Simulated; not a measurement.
CH5AlClIn

Input

```
basis:
  gaussian:
    orbitals: def2-TZVPD
crystal:
  periodic: [false, false, false]
  atoms:
    - symbol: C
      position_ang: [1.395101, 0.417241, -0.147138]
    - symbol: Al
      position_ang: [2.078672, -1.057326, 0.924954]
    - symbol: Cl
      position_ang: [0.676477, -2.673071, 1.538932]
    - symbol: In
      position_ang: [3.449284, -3.009863, 2.464871]
    - symbol: H
      position_ang: [0.980721, 0.053290, -1.101079]
    - symbol: H
      position_ang: [0.591289, 0.952387, 0.383584]
    - symbol: H
      position_ang: [2.187427, 1.146442, -0.380913]
    - symbol: H
      position_ang: [3.322332, -2.048327, 0.393039]
    - symbol: H
      position_ang: [2.793810, -0.818278, 2.422629]
hamiltonian:
  xc: {name: PBE0}
output:
  forces: true
  orbitals: {seedname: orbitals}
```

Run with:

```sh
dft run input.yaml --threads 2 --pin off --max-ram 4350MiB --events-out events.jsonl --progress --plain --runs-dir runs
```

Geometry: PBE0-D3(BJ)/def2-SVP; core potentials replace the inner electrons of In.

Method: isolated molecule in a Gaussian basis; Kohn-Sham density functional theory, functional PBE0.

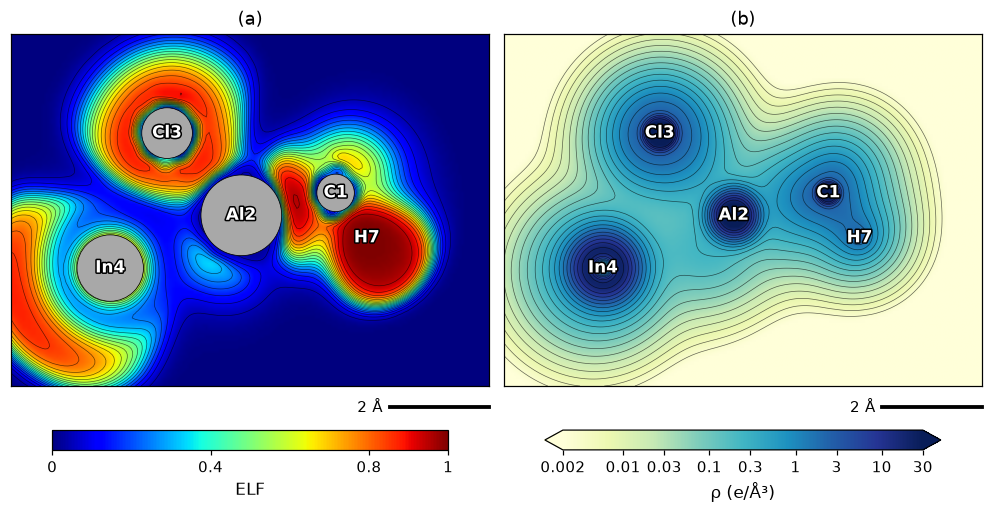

Figure 1. (a) electron localisation function; (b) electron density on the plane of atoms C1, Al2 and Cl3. Grey discs cover the atomic cores in the ELF map.

**Describe what can be read from this map.**

Atoms in the plane: C, Al, Cl, In and H. C–Al (1.95 Å): ρ is about 0.72 e/Å³ halfway; the ELF peaks at about 0.95 between the atoms: a shared but strongly polarised pair. Al–Cl (2.23 Å): the density is about 0.58 e/Å³ at the midpoint; the ELF peaks at about 0.85 in the valence shell of Cl, 0.9 Å from its nucleus, and is about 0.80 at the midpoint. Al–In (2.84 Å): ρ at the midpoint is about 0.19 e/Å³; the ELF is about 0.15 at the midpoint. In–Cl (2.94 Å): ρ at the midpoint is about 0.18 e/Å³; the ELF peaks at about 0.85 in the valence shell of Cl, 0.8 Å from its nucleus, and drops to about 0.10 between the two atoms. C–H (1.10 Å): the density is about 1.9 e/Å³ at the midpoint; the ELF climbs to about 1 towards the hydrogen, as it does in any bond to H; a covalent bond by its length. The ELF also peaks beside Cl3, away from the bonds: lone-pair regions.

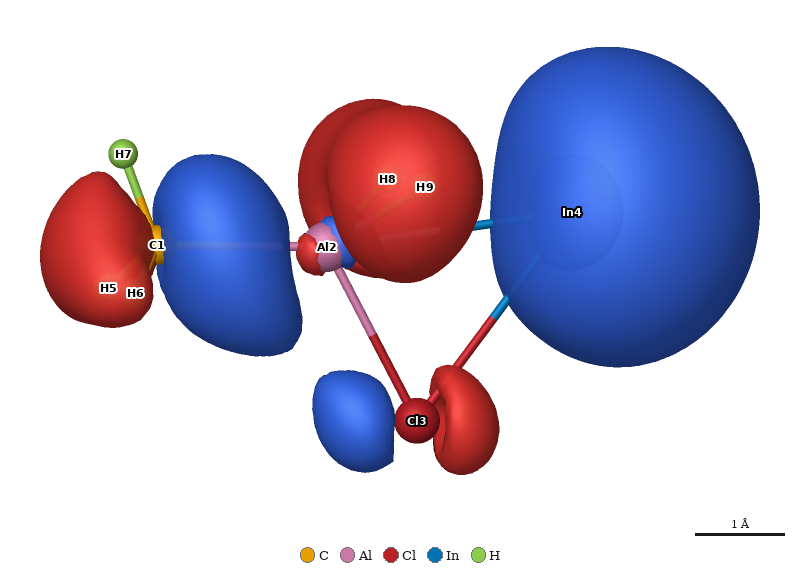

Figure 2. The HOMO at ±0.08 Å⁻³ᐟ² (red and blue are the two phases), seen at a tilt.

**What is the character of this orbital?**

Its weight (Hirshfeld) is mainly on In4 (about 55 %), C1 (about 10 %), Al2 (about 10 %), H8 (about 5 %) and H9 (about 5 %). Its energy is −7.39 eV.

The run behind this (9 atoms in its input) took 11 s on 2 threads of Arm Neoverse V2. The host was shared, so the time is rough. The program was a development build.
